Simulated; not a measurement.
## Single-point calculation, with input and output: CmBi

CmBi (Fm-3m, 2 atoms in the cell), computed with DFT r2SCAN, scalar-relativistic, plane waves, PAW, spin-polarised.

Figures and captions count atoms from 1; the log counts them from 0 in places.

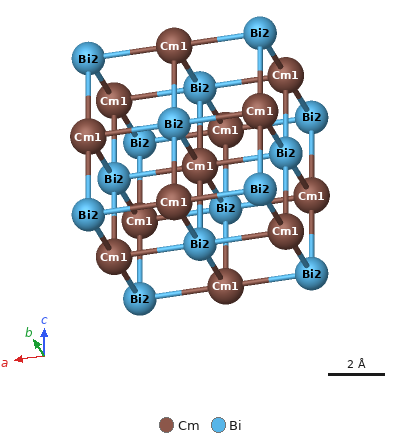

The input geometry (ball-and-stick view of the cell 4 times as large as that of the calculation, set on its symmetry axes, seen at an oblique angle; atoms are numbered from 1 in the order of the input). Near neighbours in the crystal (not all of them lie inside the picture): Cm has 6 Bi at 3.23 Å; Bi has 6 Cm at 3.23 Å.

**Key numbers**

- outcome: converged
- space group (tolerance 0.01 Å): Fm-3m (225)
- electrons treated: 33
- free energy: −28612.3818 eV
- Fermi energy: 12.041 eV
- gap on the k-point mesh: none (metallic)
- net moment of the cell: 7.00 μB
- integrated absolute moment: 7.25 μB
- pressure: −0.32 GPa
- largest force (length of the vector): under 0.001 eV/Å
- hardware: 2 threads of an x86-64 CPU, shared host
- wall time: 20 s (CPU time 34 s)
- peak memory: 0.82 GiB

The electronic state found may not be the lowest one. The program warns: no lower state was ruled out. Spin–orbit coupling is left out, which matters for Bi and Cm.

**The input**
```yaml
crystal:
  lattice:
    - [0.0, 3.2293996521, 3.2293996521]
    - [3.2293996521, 0.0, 3.2293996521]
    - [3.2293996521, 3.2293996521, 0.0]
  atoms:
    - { symbol: Cm, position: [0.5, 0.5, 0.5], spin: 7.0 }
    - { symbol: Bi, position: [0.0, 0.0, 0.0] }
basis:
  ecutwfc: 500
  ecutrho_ratio: 4
kpoints:
  mp_grid: { grid: [10, 10, 10] }
hamiltonian:
  xc: r2scan
scf:
  occupations: { method: gaussian, width: 0.05 }
output:
  forces: true
  stress: true
  eigenvalues: true
  populations: true
  hubbard: { sites: [{ species: Cm, l: f }] }
  write_density: true
  write_potential: true
  elf: true
  volumetric_format: npy
magnetization:
  spin_polarized: true
```

Command:
```bash
dft run input.yaml --threads 2 --pin off --max-ram 2662MiB --backend cpu --events-out ev --progress --plain --runs-dir out
```

**What the program printed**
```
Cm: projections on atomic orbitals take those of the free atom [Xe 4f14 5d10] 5f7 6s2 6p6 6d1 7s2, of charge +0.00 (hamiltonian.pseudopotentials.projection_atoms); the dataset's partial waves leave at most 1.5e-4 of an orbital's norm unspanned inside its sphere
Engine: dft, x86_64-unknown-linux-gnu
Pseudopotentials: kind: paw
Pseudopotential: Cm, paw, valence charge 18, recommended cutoff 500 eV (meta_gga), Cm.paw
Pseudopotential: Bi, paw, valence charge 15, recommended cutoff 500 eV (meta_gga), Bi.paw
Functional definition: r2SCAN
  parameter k0 = 0.174
  parameter k1 = 0.065
  parameter a1 = 4.9479
  exchange = r2scan_x(k0 = k0, k1 = k1, a1 = a1)
  correlation = r2scan_c
Crystal: 2 atoms, lattice volume = 67.359 Å³
Basis set: ecut = 500 eV, 1687 PW (Γ), exchange–correlation on 144×144×144 points (64 copies of the dense FFT grid, shifted against one another)
Bands: 24, of which v1, the nominal top of the filled ones, is band 17 counted from 1 (16 counted from 0)
Symmetry: 48 space group operations
Space group: Fm-3m (ITA 225), of the structure as read, at distance tolerance 4.1e-5 Å
Magnetic group: BNS 225.116 (UNI 1618), of the structure as read, at distance tolerance 4.1e-5 Å
k-points: 47 of 1000
Non-local potential: Cm, projectors of the file, l = 0: 3, l = 1: 2, l = 2: 2, l = 3: 3
Non-local potential: Bi, projectors of the file, l = 0: 2, l = 1: 2, l = 2: 2, l = 3: 2
PAW form: soft (Blöchl's): semilocal exchange-correlation on the pseudo side does not see the compensation charge
PAW frozen core: Cm, regenerated for the run's functional (the file was generated under x = pbe(κ = 0.804, μ = 0.2195149727645171), c = pbe(β = 0.06672455060314922))
PAW frozen core: Bi, regenerated for the run's functional (the file was generated under x = pbe(κ = 0.804, μ = 0.2195149727645171), c = pbe(β = 0.06672455060314922))
PAW one-centre angular grid: Cm, 2702 points (default); XC on 160 Gauss nodes
PAW one-centre angular grid: Bi, 590 points (default); XC on 160 Gauss nodes
Initial density: superposition of atomic densities (chi_scale 0.1, normalization cell)
Starting moments: Σ|m| = 7 μB on 1 of 2 sites
Initial wavefunctions: pseudopotential atomic-orbital guess
Functional: x = r2scan, c = r2scan; τ floored in thin density (d = 2e-4 eV/Å³)
iter 1 solved again at ethr=2.01e-3 eV; its pass at ethr=3.10e-3 eV (dr2=6.64e-1 eV) is discarded
SCF iter   1: F=—  HF=-28612.257562 eV  |F-HF|=—  |Δ(HF+E_count)|=         —  Δρ=1.70e-2 (↑1.27e-2 ↓1.70e-2)  dr2=6.51e-1  dr2_τ=6.54e-3  dr2_m=5.23e-2  M=7.000 μB ∫|m|=7.163 μB  β_m=1.00  ethr=2.01e-3  ⟨swp⟩=1.0  Hψ=12010  notcnv=0
Mixer restart at iter 1: flushing history
preconditioner: auto → Kerker (q_TF=auto, 2.422 Å⁻¹)  [metal: Δε(μ)=0.034 eV  Ē_g=16.057 eV  σ=0.050 eV  W_gap=0.36  n_scr=14 (ndim 8)  ℏωp=25.2 eV  f_vac=0.000  D(μ)=0.41/eV (n_scr^D=0)]
spin=Collinear: Kerker preconditioning applied to the charge; magnetization (m = ρ↑ − ρ↓) channel mixes plain (no charge-response kernel on spin).
SCF iter   2: F=—  HF=-28612.373802 eV  |F-HF|=—  |Δ(HF+E_count)|=   1.16e-1  Δρ=1.04e-2 (↑9.38e-3 ↓1.04e-2)  dr2=4.60e-1  dr2_τ=1.36e-3  dr2_m=6.28e-4  M=7.000 μB ∫|m|=7.219 μB  β_m=1.00  ethr=1.97e-3  ⟨swp⟩=2.5  Hψ=3534  notcnv=0  κ⁻¹=1.0e0(r=1)
preconditioner: auto → none  [insulator: Δε(μ)=0.140 eV  Ē_g=16.054 eV  σ=0.050 eV  W_gap=0.56  n_scr=14 (ndim 8)  ℏωp=25.2 eV  f_vac=0.000  D(μ)=0.44/eV (n_scr^D=0)  ε∞_Penn≈3.5]
SCF iter   3: F=—  HF=-28612.353124 eV  |F-HF|=—  |Δ(HF+E_count)|=   2.07e-2  Δρ=4.57e-3 (↑4.22e-3 ↓4.57e-3)  dr2=5.42e-2  dr2_τ=8.99e-4  dr2_m=3.87e-4  M=7.000 μB ∫|m|=7.283 μB  β_m=1.00  ethr=1.39e-3  ⟨swp⟩=2.2  Hψ=3696  notcnv=0  κ⁻¹=1.7e-1(r=2)
SCF iter   4: F=—  HF=-28612.365776 eV  |F-HF|=—  |Δ(HF+E_count)|=         —  Δρ=2.27e-3 (↑2.05e-3 ↓2.27e-3)  dr2=9.25e-3  dr2_τ=1.26e-4  dr2_m=2.66e-4  M=7.000 μB ∫|m|=7.281 μB  β_m=1.00  ethr=1.64e-4  ⟨swp⟩=2.6  Hψ=4574  notcnv=0
Mixer restart at iter 4: flushing history
SCF iter   5: F=—  HF=-28612.373063 eV  |F-HF|=—  |Δ(HF+E_count)|=   7.29e-3  Δρ=1.52e-3 (↑1.46e-3 ↓1.52e-3)  dr2=4.42e-3  dr2_τ=5.70e-5  dr2_m=4.25e-5  M=7.000 μB ∫|m|=7.270 μB  β_m=1.00  ethr=2.80e-5  ⟨swp⟩=2.1  Hψ=3557  notcnv=0  defer=1  κ⁻¹=1.0e0(r=1)
SCF iter   6: F=—  HF=-28612.380898 eV  |F-HF|=—  |Δ(HF+E_count)|=   7.83e-3  Δρ=3.87e-4 (↑3.87e-4 ↓3.77e-4)  dr2=1.89e-4  dr2_τ=3.62e-6  dr2_m=6.38e-6  M=7.000 μB ∫|m|=7.255 μB  β_m=1.00  ethr=1.34e-5  ⟨swp⟩=2.0  Hψ=4360  notcnv=0  defer=1  κ⁻¹=9.8e-3(r=2)
SCF iter   7: F=—  HF=-28612.381434 eV  |F-HF|=—  |Δ(HF+E_count)|=   5.37e-4  Δρ=2.02e-4 (↑1.95e-4 ↓2.02e-4)  dr2=6.74e-5  dr2_τ=8.24e-7  dr2_m=1.89e-7  M=7.000 μB ∫|m|=7.255 μB  β_m=1.00  ethr=5.73e-7  ⟨swp⟩=2.0  Hψ=3452  notcnv=0  defer=1  κ⁻¹=3.1e-3(r=3)
SCF iter   8: F=—  HF=-28612.381711 eV  |F-HF|=—  |Δ(HF+E_count)|=   2.77e-4  Δρ=6.59e-5 (↑3.53e-5 ↓6.59e-5)  dr2=3.10e-6  dr2_τ=4.58e-8  dr2_m=2.18e-7  M=7.000 μB ∫|m|=7.253 μB  β_m=1.00  ethr=2.04e-7  ⟨swp⟩=2.0  Hψ=3753  notcnv=0  defer=1  κ⁻¹=3.4e-4(r=4)
SCF iter   9: F=—  HF=-28612.381737 eV  |F-HF|=—  |Δ(HF+E_count)|=   2.61e-5  Δρ=3.75e-5 (↑2.90e-5 ↓3.75e-5)  dr2=1.27e-6  dr2_τ=1.04e-8  dr2_m=1.55e-8  M=7.000 μB ∫|m|=7.253 μB  β_m=1.00  ethr=9.39e-9  ⟨swp⟩=2.1  Hψ=3173  notcnv=0  defer=1  κ⁻¹=4.8e-5(r=5)
SCF iter  10: F=—  HF=-28612.381759 eV  |F-HF|=—  |Δ(HF+E_count)|=   2.20e-5  Δρ=1.65e-5 (↑1.39e-5 ↓1.65e-5)  dr2=3.24e-7  dr2_τ=4.50e-9  dr2_m=6.16e-9  M=7.000 μB ∫|m|=7.252 μB  β_m=1.00  ethr=3.85e-9  ⟨swp⟩=2.0  Hψ=3806  notcnv=0  defer=1  κ⁻¹=1.2e-5(r=6)
SCF iter  11: F=—  HF=-28612.381764 eV  |F-HF|=—  |Δ(HF+E_count)|=   5.60e-6  Δρ=5.58e-6 (↑3.50e-6 ↓5.58e-6)  dr2=3.79e-8  dr2_τ=6.10e-10  dr2_m=1.31e-9  M=7.000 μB ∫|m|=7.252 μB  β_m=1.00  ethr=9.81e-10  ⟨swp⟩=2.0  Hψ=3806  notcnv=0  defer=1  κ⁻¹=3.2e-6(r=7)
SCF iter  12: F=—  HF=-28612.381765 eV  |F-HF|=—  |Δ(HF+E_count)|=   8.39e-7  Δρ=2.13e-6 (↑1.61e-6 ↓2.13e-6)  dr2=1.12e-8  dr2_τ=6.77e-11  dr2_m=1.07e-10  M=7.000 μB ∫|m|=7.252 μB  β_m=1.00  ethr=1.15e-10  ⟨swp⟩=2.0  Hψ=3806  notcnv=0  defer=1  κ⁻¹=5.4e-7(r=8)
SCF iter  13: F=-28612.381765 eV  HF=-28612.381765 eV  |F-HF|=4.40e-10  |Δ(HF+E_count)|=   1.67e-7  Δρ=9.59e-7 (↑7.84e-7 ↓9.59e-7)  dr2=9.57e-10  dr2_τ=1.04e-11  dr2_m=1.10e-10  M=7.000 μB ∫|m|=7.252 μB  ethr=3.40e-11  ⟨swp⟩=6.4  Hψ=13106  notcnv=0
SCF 1 converged in 13 iterations: F = -28612.381765 eV  dr2 = 9.57e-10
  greatest PAW one-centre occupation: 0.993 electrons in one spin orbital (limit 2), on the Cm atom at site 0 (counted from 0), in its partial waves of l = 0
```

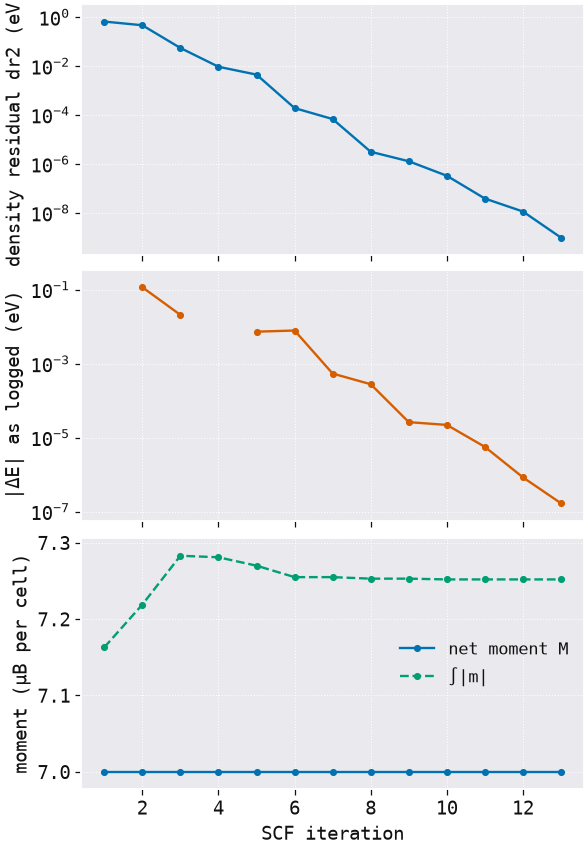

Convergence of the self-consistent field: density residual dr2, size of the energy change and magnetic moment against the SCF iteration. The residual falls at every step. The net moment stays at 7.0 μB per cell.

```
the search or the solves at the SCF's close seem to have found levels that the self-consistency loop had missed (the run counts 5). By its estimate they hold under 1e-12 electrons; where the run keeps them, the occupations were computed again with them
this state was not tested for a lower state beside it, because the mixer in use, unlike msr1, does not test its closes by its own steps (another_mixer; see scf.mixing.algorithm and scf.lower_state_search)
SCF converged after 13 iterations
Magnetization: 7.0000 μB (20.0000 up, 13.0000 down)
Absolute magnetization: 7.2547 μB (∫|ρ↑−ρ↓|, with the PAW one-centre terms)
Spin contamination: 0.0487 ħ² per cell (⟨S²⟩ above its minimum at these occupations)
Per-site moments (μB) at R_I (Å): [(6.913397299464203, 1.3321273564912501), (-0.10698568534377025, 1.3321273564912501)]
Free energy (F): -28612.381765 eV
Harris-Foulkes:  -28612.381765 eV  (|F-HF|=4.40e-10)
Internal energy: -28612.381347 eV  (E = F + TS)
E sigma→0 (E₀):  -28612.381556 eV
Entropy (-TS):   -0.000419 eV (-0.209 meV/atom)
Fermi energy:    12.041229 eV
--- Per-component energies (eV) ---
  E_band       = -128.524354
  E_kinetic    = 656.589266
  E_local      = -3462.166757  (includes V_loc(G=0)·N_el)
  E_nonlocal   = 1343.082581
  E_hartree    = 1227.841583
  E_xc         = -304.210661
  E_vxc        = -362.024601  (∫ρ·V_xc dr)
  E_paw        = -24613.354509  (= ΣΔE_a)
  E_vpaw       = -782.656618  (= ΣTr[D̂ρ^β])
  E_aug_tail   = -0.000254  (compensation charges beyond the density's cutoff)
  E_vtau       = 22.968549  (kinetic-family band-sum trace: ∫τ·v_τ [+ j·A + Jᵃ·Aᵃ] dr)
  E_ewald      = -3461.846811
  E_core_change = 1.684215  (= ΣΔE_core)
  E_smearing   = -0.000419  (= −TS)
  E_closure    = 0.000000  (closes the sum)
  Σ components = -28612.381765   (vs F -28612.381765, Δ=0.00e0)
--- Forces (eV/Å), atoms counted from 1 ---
  atom   1  Cm     0.00000000    -0.00000000    -0.00000000
  atom   2  Bi    -0.00000000    -0.00000000    -0.00000000
  max |Σ_I F_I| component: 5.43e-29 eV/Å
--- Stress (GPa, compression-positive) ---
       -0.323579       0.000000       0.000000
        0.000000      -0.323579       0.000000
       -0.000000       0.000000      -0.323579
  P = ⅓ Tr σ = -0.3236 GPa (-3.236 kbar)
--- Band table (eV; the first three rows and the last of 94) ---
  k-point 0 ↑: bands = ["-42.0936", "-11.3238", "-11.3238", "-11.3238", "-10.6948", "-10.6948", "-10.6349", "-10.6349", "-10.6349", "0.3725", "7.7398", "7.7398", "7.7398", "7.8793", "7.9603", "7.9603", "7.9603", "12.9189", "12.9189", "12.9189", "13.0072", "13.0072", "13.0072", "13.6741"]
  k-point 1 ↑: bands = ["-42.0935", "-11.3474", "-11.3474", "-11.3383", "-10.6703", "-10.6703", "-10.6332", "-10.6332", "-10.6321", "0.4701", "7.7280", "7.7521", "7.7521", "7.8841", "7.9530", "7.9530", "7.9607", "11.5340", "12.0886", "12.0886", "13.1396", "13.1396", "13.1916", "14.6553"]
  k-point 2 ↑: bands = ["-42.0931", "-11.4020", "-11.4020", "-11.3756", "-10.6351", "-10.6351", "-10.6249", "-10.6068", "-10.6068", "0.7408", "7.6927", "7.7884", "7.7884", "7.8969", "7.9349", "7.9349", "7.9618", "10.0580", "11.1704", "11.1704", "13.3270", "13.4809", "13.4809", "16.0450"]
  k-point 46 ↓: bands = ["-37.5290", "-10.7457", "-10.7066", "-10.6535", "-10.6469", "-10.6377", "-8.4015", "-8.3752", "-8.3042", "1.3062", "9.5914", "9.7692", "10.1095", "12.9455", "13.0755", "13.1649", "13.1826", "13.2454", "13.2637", "13.4158", "14.9507", "15.4959", "16.1056", "17.2807"]
--- Löwdin populations: 2 sites ---
  site symbol       q [e]    m [muB]
     0     Cm     17.5935     7.1885
     1     Bi     15.3671    -0.1965
  spilling = 0.001192 (of n_electrons = 33.000000)
--- Occupation matrices: 1 shell (Löwdin-built; ε = 2.00e-2, provisional) ---
  Cm0 f_5F: site group Oh (m-3m)
  Cm0 f_5F up     Tr n = 6.9866  λ = 0.997 0.997 0.997 0.999 0.999 0.999 0.999  [7× z3 0.14 (T1u 0.43) T1u(0.43)]
  Cm0 f_5F dn     Tr n = 0.1422  λ = 0.001 0.012 0.012 0.012 0.035 0.035 0.035  [4× z(x2-y2) 0.25 (T2u 0.75) T2u(0.75) | 3× z3 0.33 (T1u 1.00) T1u(1.00)]
  Tr n, λ and their labels are of the run-group-symmetrised matrices; stabiliser: 48 of 96 elements of G0×{1,Θ} (closed), max defect 3.8e-15 at τ = 4.2e-3
```

**File populations.tsv**
```
# site	symbol	l	j	q_up	q_dn
# orbitals = lowdin
# n_electrons = 33.000000
# spilling = 0.001192
# projection_atom_Cm: [Xe 4f14 5d10] 5f7 6s2 6p6 6d1 7s2
0	Cm	0_6S	-	0.986570	0.990133
0	Cm	0_7S	-	0.256582	0.220617
0	Cm	1_6P	-	2.991017	2.988127
0	Cm	2_6D	-	1.170246	0.861447
0	Cm	3_5F	-	6.986606	0.142178
1	Bi	0_6S	-	0.807269	0.812717
1	Bi	1_6P	-	1.784935	1.977513
1	Bi	2_5D	-	4.993116	4.991577
```

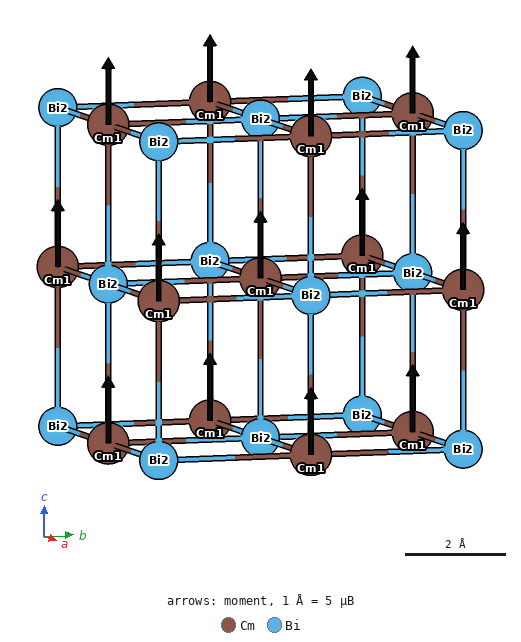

Magnetic moments of the sites as black arrows (ball-and-stick view of the cell 4 times as large as that of the calculation, set on its symmetry axes, seen slightly off an axis; atoms are numbered from 1 in the order of the input); small moments hardly show. The run is collinear, so the axis drawn is arbitrary. Site moments: Cm1 (6.91 μB); Bi2 (−0.11 μB). They are counted near the atoms and needn't add up to the moment of the cell.

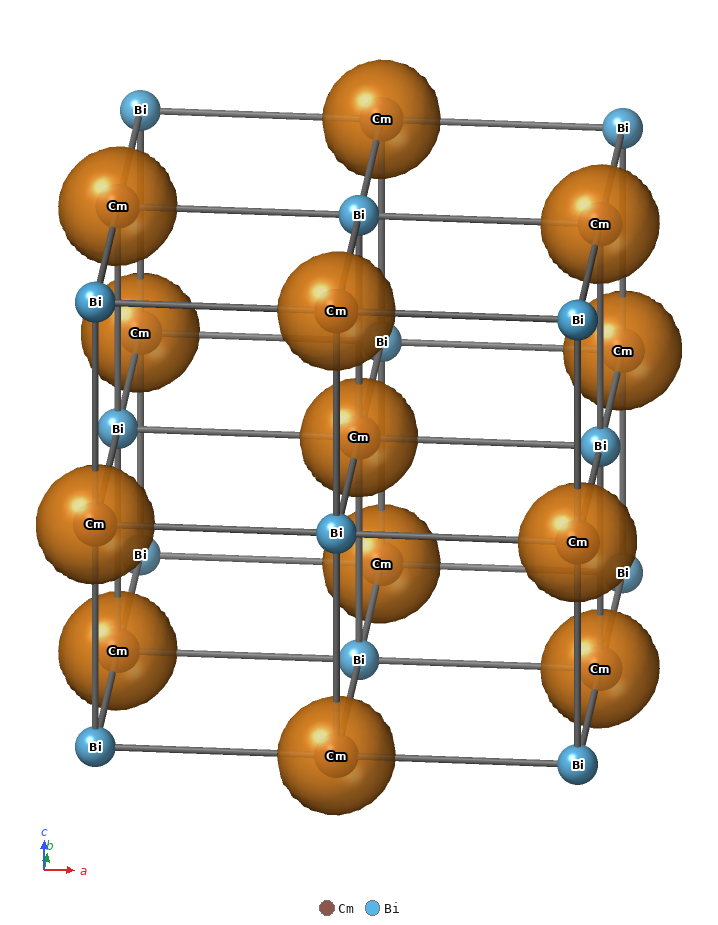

Isosurfaces of the spin density at +0.8 (orange) and −0.8 e/Å³ (purple), seen at an oblique angle. Sticks mark near contacts. The outline is the cell set on symmetry axes. The cell of the calculation (2 atoms) carries 7.0 μB net. Only one sign reaches the isovalue. In a PAW calculation such maps are meaningful between the atoms, not at the nuclei.

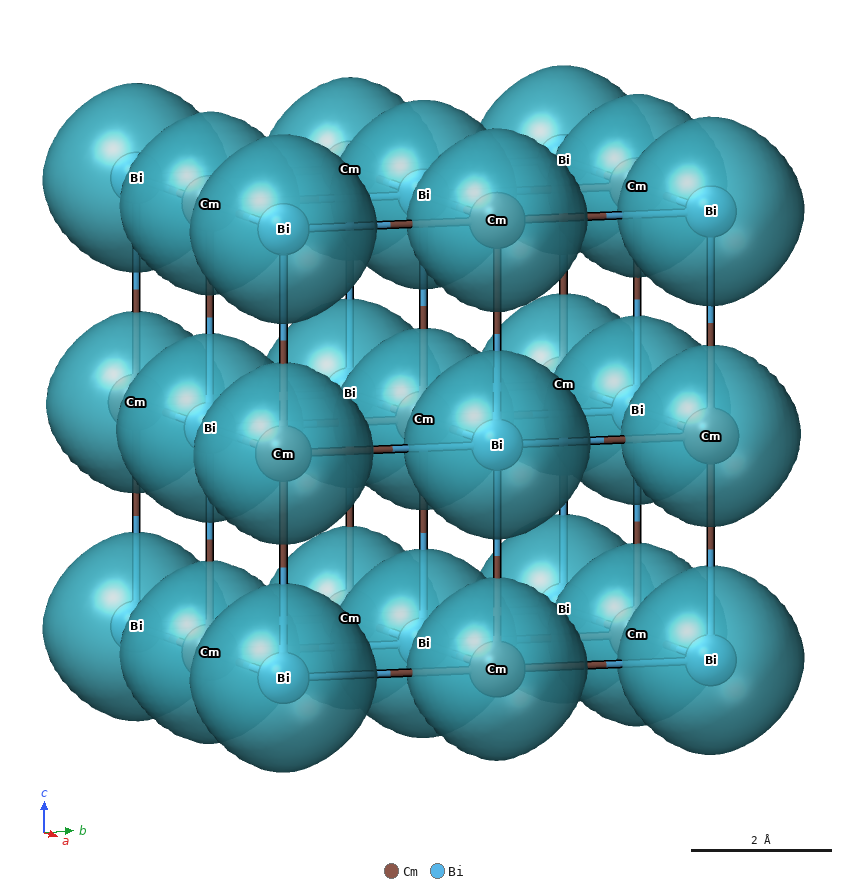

Isosurface of the valence pseudo-density at 0.3 e/Å³ (cyan), seen slightly off an axis. Sticks mark near contacts. The outline is the cell set on symmetry axes. At this value the density breaks into separate islands; it holds about 80 % of the electrons treated as valence (semicore included). It is pinched off along the Cm–Bi (3.23 Å) contacts. On the grid the lowest density along these lines, outside the cores, is 0.21 e/Å³ (Cm–Bi, 3.23 Å).
